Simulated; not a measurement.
**CH$_{7}$NSi···HCl: density, localisation and related maps**

```xyz
12

Si   -0.9418    0.3428    0.0423
Cl    1.8277   -2.2914   -0.8218
H    -1.8791   -0.8079    0.0455
H    -1.7403    1.5992   -0.0432
C     0.1602    0.3745    1.5357
H     1.0417   -1.2292   -1.1003
N     0.0665    0.1123   -1.3832
H     0.7412   -0.5479    1.6014
H    -0.4344    0.4793    2.4464
H     0.8558    1.2167    1.4940
H     0.7318    0.8510   -1.5769
H    -0.4294   -0.0992   -2.2400
```

The product side of a reaction path; geometry: PBE0-D4/def2-TZVP.

All numbers below come from RKS PBE0-D4/def2-TZVPP.

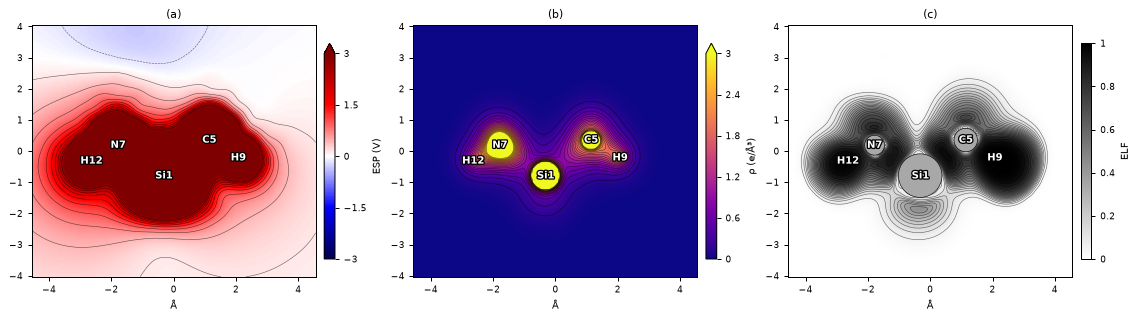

Figure 1. (a) molecular electrostatic potential; (b) total electron density; (c) electron localisation function on the plane of atoms Si1, C5 and H9. Grey discs cover the atomic cores in the ELF map.

Read the bonding off the picture.

Answer.
- The section cuts through Si, C, N and H sites.
- Si–N (1.76 Å): the density is about 1.1 e/Å³ at the midpoint; the ELF peaks at about 0.90 between the atoms (a shared but strongly polarised pair).
- C–Si (1.86 Å): ρ at the midpoint is about 1 e/Å³; the ELF peaks at about 0.95 between the atoms, as expected for a shared electron pair.
- N–H (1.01 Å): the density is about 2.9 e/Å³ at the midpoint; the ELF climbs to about 1 towards the hydrogen, as it does in any bond to H: a covalent bond by its length.
- C–H (1.09 Å): the density is about 1.9 e/Å³ at the midpoint; the ELF climbs to about 1 towards the hydrogen (an ordinary covalent bond to hydrogen).
- Outside the dense part of the complex the potential is most negative (−0.3 V) near Cl2, which lies off the plane.

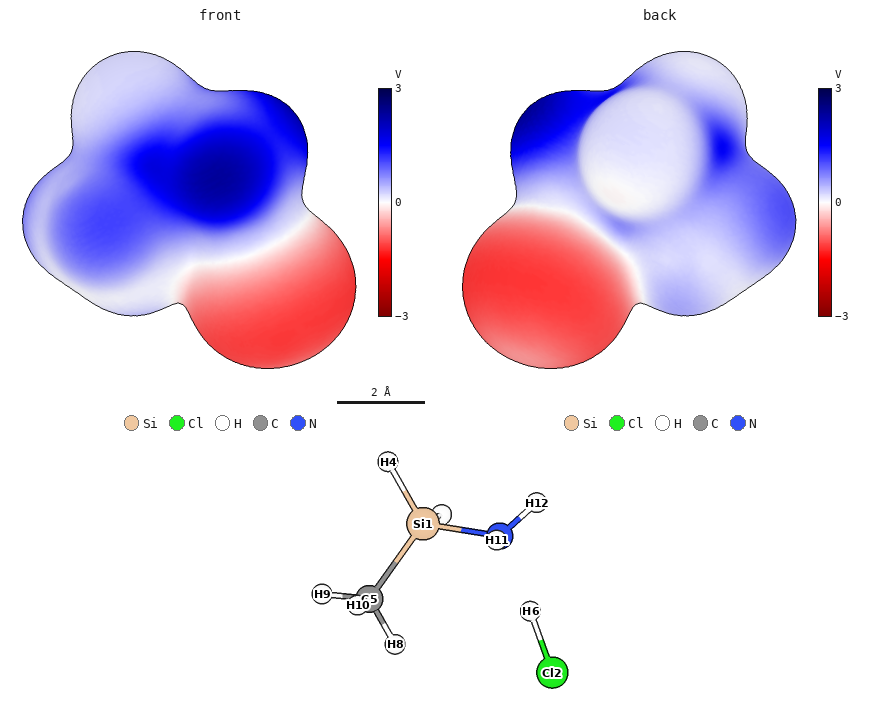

Figure 2. The molecular electrostatic potential painted on the density surface at 0.002 e/bohr³, seen from the front and from behind; the colour scale runs from red (negative) to blue (positive). The bare structure is drawn below in the same view.

Which sites attract a positive test charge, and which a negative one?

Answer. A positive charge is drawn to the negative regions and a negative charge to the positive ones. The most negative region (about −1.2 V) lies over Cl2, the most positive (about +2.3 V) over H11 and H12.

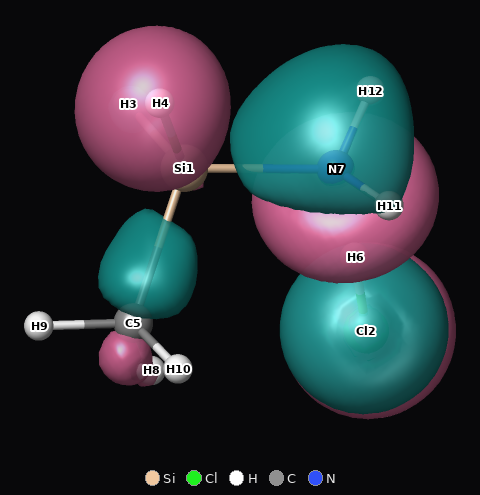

Figure 3. The HOMO at ±0.1 Å⁻³ᐟ² (teal and pink are the two phases), seen at a tilt.

Where does this orbital lie, and at what energy?

Answer. It lies mainly on N7 (about 40 %), Cl2 (about 30 %), Si1 (about 10 %) and H4 (about 10 %). Its energy is −8.18 eV.

Cost: the PBE0-D4/def2-TZVPP run behind this (12 atoms in its input) took 3.9 s on 4 threads of Arm Neoverse V1. The command was `dft run in.yaml --threads 4 --pin off --events-out ev --progress --plain --max-ram 9574MiB`. The host was shared, so the time is rough. The program was a development build.
